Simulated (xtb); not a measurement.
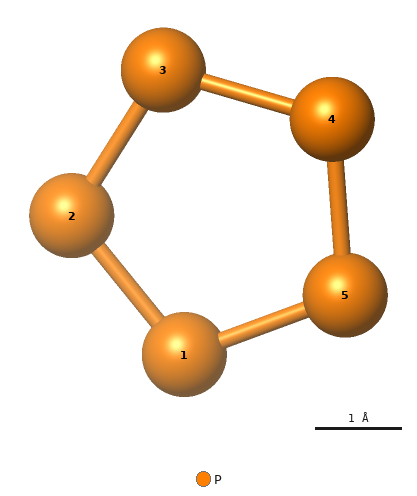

*The structure as given in the input (ball-and-stick view, seen at an oblique angle; atoms are numbered from 1 in the order of the input).*

Bond lengths as drawn: P–P 2.09 Å.

**Geometry relaxation of P$_{5}$ (charge −1) (part 1 of 3)**

P$_{5}$, charge −1, computed with GFN2-xTB (xtb 6.7.1).

The geometry comes from this level: GFN2-xTB.

## Input file (mol.xyz)
```
5
[P5]-
P      0.30316    -0.81904    -1.55111
P      1.34671    -1.14088     0.23433
P      0.52478     0.10934     1.69754
P     -1.01770     1.21382     0.81308
P     -1.15695     0.63676    -1.19384
```

## File xcontrol
```
$chrg -1
$spin 0
$end
```

Hardware: 1 thread of Intel Xeon @ 2.50GHz (Skylake/Cascade Lake), 176 GiB of memory available, shared host.

Launch command:
```bash
xtb mol.xyz --ohess vtight -I xcontrol | tee run.log
```

## What the program printed
```
* xtb version 6.7.1
   ID    Z sym.   atoms
    1   15 P      1-5

           -------------------------------------------------
          |                Calculation Setup                |
           -------------------------------------------------

          program call               : xtb mol.xyz --ohess vtight -I xcontrol
          coordinate file            : mol.xyz
          omp threads                :                     1

           -------------------------------------------------
          |                 G F N 2 - x T B                 |
           -------------------------------------------------

      * Hamiltonian:
        H0-scaling (s, p, d)           1.850000    2.230000    2.230000
        zeta-weighting                 0.500000
      * Dispersion:
        s8                             2.700000
        a1                             0.520000
        a2                             5.000000
        s9                             5.000000
      * Repulsion:
        kExp                           1.500000    1.000000
        rExp                           1.000000
      * Coulomb:
        alpha                          2.000000
        third order                    shell-resolved
        anisotropic                    true
        a3                             3.000000
        a5                             4.000000
        cn-shift                       1.200000
        cn-exp                         4.000000
        max-rad                        5.000000

          ...................................................
          :                      SETUP                      :
          :.................................................:
          :  # basis functions                  50          :
          :  # atomic orbitals                  45          :
          :  # shells                           15          :
          :  # electrons                        26          :
          :  max. iterations                   250          :
          :  Hamiltonian                  GFN2-xTB          :
          :  restarted?                      false          :
          :  GBSA solvation                  false          :
          :  PC potential                    false          :
          :  electronic temp.          300.0000000     K    :
          :  accuracy                    1.0000000          :
          :  -> integral cutoff          0.2500000E+02      :
          :  -> integral neglect         0.1000000E-07      :
          :  -> SCF convergence          0.1000000E-05 Eh   :
          :  -> wf. convergence          0.1000000E-03 e    :
          :  Broyden damping             0.4000000          :
          :  net charge                         -1          :
          :  unpaired electrons                  0          :
          ...................................................

 iter      E             dE          RMSdq      gap      omega  full diag
   1    -12.8994033 -0.128994E+02  0.873E+00    1.87       0.0  T
   2    -12.9388413 -0.394379E-01  0.520E+00    2.07       1.0  T
   3    -12.9394223 -0.581016E-03  0.253E+00    2.07       1.0  T
   4    -12.9394717 -0.494381E-04  0.261E-01    2.08       1.0  T
   5    -12.9394646  0.710428E-05  0.138E-01    2.08       1.0  T
   6    -12.9394756 -0.109822E-04  0.756E-03    2.08       5.9  T
   7    -12.9394756 -0.111735E-07  0.430E-03    2.08      10.4  T
   8    -12.9394756 -0.817218E-08  0.623E-04    2.08      71.8  T
   9    -12.9394756 -0.100616E-09  0.357E-04    2.08     125.3  T

   *** convergence criteria satisfied after 9 iterations ***

         #    Occupation            Energy/Eh            Energy/eV
      -------------------------------------------------------------
         1        2.0000           -0.5219211             -14.2022
       ...           ...                  ...                  ...
         7        2.0000           -0.2684410              -7.3047
         8        2.0000           -0.2665495              -7.2532
         9        2.0000           -0.2606867              -7.0936
        10        2.0000           -0.2203901              -5.9971
        11        2.0000           -0.2203654              -5.9964
        12        2.0000           -0.2199369              -5.9848
        13        2.0000           -0.2199057              -5.9839 (HOMO)
        14                         -0.1435133              -3.9052 (LUMO)
        15                         -0.1434912              -3.9046
        16                         -0.0687897              -1.8719
        17                         -0.0687083              -1.8696
        18                         -0.0220536              -0.6001
       ...                                ...                  ...
        45                          1.5558562              42.3370
      -------------------------------------------------------------
                  HL-Gap            0.0763924 Eh            2.0787 eV
             Fermi-level           -0.1817095 Eh           -4.9446 eV

 SCC (total)                   0 d,  0 h,  0 min,  0.025 sec
 SCC setup                      ...        0 min,  0.000 sec (  0.656%)
 Dispersion                     ...        0 min,  0.000 sec (  0.187%)
 classical contributions        ...        0 min,  0.000 sec (  0.085%)
 integral evaluation            ...        0 min,  0.005 sec ( 19.301%)
 iterations                     ...        0 min,  0.011 sec ( 42.646%)
 molecular gradient             ...        0 min,  0.009 sec ( 36.034%)
 printout                       ...        0 min,  0.000 sec (  0.984%)

         :::::::::::::::::::::::::::::::::::::::::::::::::::::
         ::                     SUMMARY                     ::
         :::::::::::::::::::::::::::::::::::::::::::::::::::::
         :: total energy             -12.878575498914 Eh    ::
         :: gradient norm              0.000368992584 Eh/a0 ::
         :: HOMO-LUMO gap              2.078743160170 eV    ::
         ::.................................................::
         :: SCC energy               -12.939474296494 Eh    ::
         :: -> isotropic ES            0.090029834814 Eh    ::
         :: -> anisotropic ES         -0.006748674047 Eh    ::
         :: -> anisotropic XC          0.004958272625 Eh    ::
         :: -> dispersion             -0.010769729549 Eh    ::
         :: repulsion energy           0.060898797581 Eh    ::
         :: add. restraining           0.000000000000 Eh    ::
         :: total charge              -1.000000000000 e     ::
         :::::::::::::::::::::::::::::::::::::::::::::::::::::

      -----------------------------------------------------------
     |                   =====================                   |
     |                        A N C O P T                        |
     |                   =====================                   |
     |               Approximate Normal Coordinate               |
     |                Rational Function Optimizer                |
      -----------------------------------------------------------
      -----------------------------------------------------------
     |                   =====================                   |
     |                        A N C O P T                        |
     |                   =====================                   |
     |               Approximate Normal Coordinate               |
     |                Rational Function Optimizer                |
      -----------------------------------------------------------

          ...................................................
          :                      SETUP                      :
          :.................................................:
          :   optimization level         verytight          :
          :   max. optcycles                   200          :
          :   ANC micro-cycles                  20          :
          :   degrees of freedom                 9          :
          :.................................................:
          :   RF solver                   davidson          :
          :   write xtbopt.log                true          :
          :   linear?                        false          :
          :   energy convergence         0.1000000E-06 Eh   :
          :   grad. convergence          0.2000000E-03 Eh/α :
          :   maxmium RF displ.          1.0000000          :
          :   Hlow (freq-cutoff)         0.1000000E-01      :
          :   Hmax (freq-cutoff)         5.0000000          :
          :   S6 in model hess.         20.0000000          :
          ...................................................

generating ANC from exact Hessian ...
Using Lindh-Hessian (1995)
 Shifting diagonal of input Hessian by    1.0486644988537228E-002
 Lowest  eigenvalues of input Hessian
    0.010000    0.000000    0.010001    0.000000    0.000000    0.000000
    0.000000    0.000000    0.011890    0.011895    0.180355    0.242383
    0.242567    0.331163    0.331430
 Highest eigenvalues
    0.011895    0.180355    0.242383    0.242567    0.331163    0.331430

........................................................................
.............................. CYCLE    1 ..............................
........................................................................

 iter      E             dE          RMSdq      gap      omega  full diag
   1    -12.9394756 -0.129395E+02  0.287E-04    2.08       0.0  T
   2    -12.9394756 -0.122622E-10  0.204E-04    2.08     219.1  T
   3    -12.9394756  0.295408E-11  0.207E-04    2.08     215.6  T
     SCC iter.                  ...        0 min,  0.004 sec
     gradient                   ...        0 min,  0.009 sec
 * total energy  :   -12.8785755 Eh     change       -0.4322054E-10 Eh
   gradient norm :     0.0002174 Eh/α   predicted     0.0000000E+00 (-100.00%)
   displ. norm   :     0.0074114 α      lambda       -0.4474768E-06
   maximum displ.:     0.0062024 α      in ANC's #3, #4, #6, ...

........................................................................
.............................. CYCLE    2 ..............................
........................................................................

 iter      E             dE          RMSdq      gap      omega  full diag
   1    -12.9395293 -0.129395E+02  0.276E-02    2.08       0.0  T
   2    -12.9395296 -0.268702E-06  0.201E-02    2.08       2.2  T
   3    -12.9395296 -0.474605E-07  0.122E-02    2.08       3.7  T
   4    -12.9395297 -0.572564E-08  0.619E-03    2.08       7.2  T
   5    -12.9395297 -0.662286E-08  0.426E-03    2.08      10.5  T
   6    -12.9395297 -0.106854E-08  0.183E-03    2.08      24.4  T
   7    -12.9395297 -0.142683E-08  0.100E-03    2.08      44.6  T
   8    -12.9395297 -0.282466E-09  0.528E-04    2.08      84.7  T
   9    -12.9395297 -0.948983E-10  0.231E-04    2.08     193.7  T
     SCC iter.                  ...        0 min,  0.009 sec
     gradient                   ...        0 min,  0.005 sec
 * total energy  :   -12.8785736 Eh     change        0.1906570E-05 Eh
   gradient norm :     0.0006181 Eh/α   predicted    -0.2227770E-06 (-111.68%)
   displ. norm   :     0.0071780 α      lambda       -0.2736937E-05
   maximum displ.:     0.0061279 α      in ANC's #3, #4, #6, ...

........................................................................
.............................. CYCLE    3 ..............................
........................................................................

 iter      E             dE          RMSdq      gap      omega  full diag
   1    -12.9395388 -0.129395E+02  0.257E-02    2.08       0.0  T
   2    -12.9395390 -0.257232E-06  0.191E-02    2.08       2.3  T
   3    -12.9395391 -0.419962E-07  0.115E-02    2.08       3.9  T
   4    -12.9395391 -0.708286E-08  0.582E-03    2.08       7.7  T
   5    -12.9395391 -0.337100E-08  0.362E-03    2.08      12.4  T
   6    -12.9395391 -0.123107E-08  0.869E-04    2.08      51.5  T
   7    -12.9395391 -0.227597E-09  0.409E-04    2.08     109.4  T
     SCC iter.                  ...        0 min,  0.004 sec
     gradient                   ...        0 min,  0.006 sec
 * total energy  :   -12.8785755 Eh     change       -0.1866557E-05 Eh
   gradient norm :     0.0002784 Eh/α   predicted    -0.1369727E-05 ( -26.62%)
   displ. norm   :     0.0021642 α      lambda       -0.3990027E-06
   maximum displ.:     0.0014497 α      in ANC's #6, #5, #7, ...

........................................................................
.............................. CYCLE    4 ..............................
........................................................................

 iter      E             dE          RMSdq      gap      omega  full diag
   1    -12.9394175 -0.129394E+02  0.111E-02    2.08       0.0  T
   2    -12.9394176 -0.613186E-07  0.639E-03    2.08       7.0  T
   3    -12.9394176 -0.179116E-07  0.484E-03    2.08       9.2  T
   4    -12.9394176 -0.855016E-08  0.318E-03    2.08      14.0  T
   5    -12.9394176  0.466830E-09  0.303E-03    2.08      14.7  T
   6    -12.9394176 -0.317838E-08  0.196E-03    2.08      22.8  T
   7    -12.9394176 -0.117274E-08  0.499E-04    2.08      89.7  T
   8    -12.9394176 -0.377334E-10  0.201E-04    2.08     222.9  T
     SCC iter.                  ...        0 min,  0.008 sec
     gradient                   ...        0 min,  0.008 sec
 * total energy  :   -12.8785753 Eh     change        0.1751043E-06 Eh
   gradient norm :     0.0004474 Eh/α   predicted    -0.1985485E-06 (-213.39%)
   displ. norm   :     0.0013508 α      lambda       -0.3971819E-06
   maximum displ.:     0.0009034 α      in ANC's #6, #5, #7, ...

........................................................................
.............................. CYCLE    5 ..............................
........................................................................

 iter      E             dE          RMSdq      gap      omega  full diag
   1    -12.9395050 -0.129395E+02  0.667E-03    2.08       0.0  T
   2    -12.9395050 -0.237479E-07  0.385E-03    2.08      11.6  T
   3    -12.9395050 -0.676105E-08  0.305E-03    2.08      14.7  T
   4    -12.9395050 -0.330831E-08  0.203E-03    2.08      22.0  T
   5    -12.9395050  0.140373E-09  0.191E-03    2.08      23.5  T
   6    -12.9395050 -0.125208E-08  0.118E-03    2.08      38.0  T
   7    -12.9395050 -0.424430E-09  0.303E-04    2.08     147.7  T
   8    -12.9395050 -0.141789E-10  0.119E-04    2.08     376.4  T
     SCC iter.                  ...        0 min,  0.009 sec
     gradient                   ...        0 min,  0.008 sec
 * total energy  :   -12.8785756 Eh     change       -0.2963178E-06 Eh
   gradient norm :     0.0000242 Eh/α   predicted    -0.1986697E-06 ( -32.95%)
   displ. norm   :     0.0005266 α      lambda       -0.7088369E-08
   maximum displ.:     0.0004367 α      in ANC's #4, #3, #5, ...

........................................................................
.............................. CYCLE    6 ..............................
........................................................................

 iter      E             dE          RMSdq      gap      omega  full diag
   1    -12.9394906 -0.129395E+02  0.205E-03    2.08       0.0  T
   2    -12.9394906 -0.958723E-09  0.143E-03    2.08      31.3  T
   3    -12.9394906 -0.131553E-09  0.786E-04    2.08      56.9  T
   4    -12.9394906 -0.458389E-10  0.432E-04    2.08     103.4  T
     SCC iter.                  ...        0 min,  0.004 sec
     gradient                   ...        0 min,  0.007 sec
 * total energy  :   -12.8785756 Eh     change        0.9615796E-08 Eh
   gradient norm :     0.0000506 Eh/α   predicted    -0.1892794E-08 (-119.68%)
   displ. norm   :     0.0006350 α      lambda       -0.1505835E-07
   maximum displ.:     0.0005333 α      in ANC's #4, #3, #5, ...

........................................................................
.............................. CYCLE    7 ..............................
........................................................................

 iter      E             dE          RMSdq      gap      omega  full diag
   1    -12.9394843 -0.129395E+02  0.206E-03    2.08       0.0  T
   2    -12.9394843 -0.243443E-08  0.154E-03    2.08      29.1  T
   3    -12.9394843 -0.381876E-09  0.890E-04    2.08      50.3  T
   4    -12.9394843 -0.379288E-10  0.438E-04    2.08     102.2  T
     SCC iter.                  ...        0 min,  0.003 sec
     gradient                   ...        0 min,  0.007 sec
 * total energy  :   -12.8785756 Eh     change       -0.5915766E-08 Eh
   gradient norm :     0.0000491 Eh/α   predicted    -0.8032367E-08 (  35.78%)
   displ. norm   :     0.0004112 α      lambda       -0.1703871E-07
   maximum displ.:     0.0003319 α      in ANC's #5, #8, #9, ...

   *** GEOMETRY OPTIMIZATION CONVERGED AFTER 7 ITERATIONS ***

------------------------------------------------------------------------
 total energy gain   :        -0.0000001 Eh       -0.0000 kcal/mol
 total RMSD          :         0.0004216 a0        0.0002 Å
 total power (kW/mol):        -0.0000291 (step)   -0.0017 (real)
------------------------------------------------------------------------
```

Run time: the xtb run behind this (5 atoms in its input) took 0.63 s of wall time on one thread of Intel Xeon Platinum 8259CL (Skylake/Cascade Lake). The machine was shared, so the time is rough.
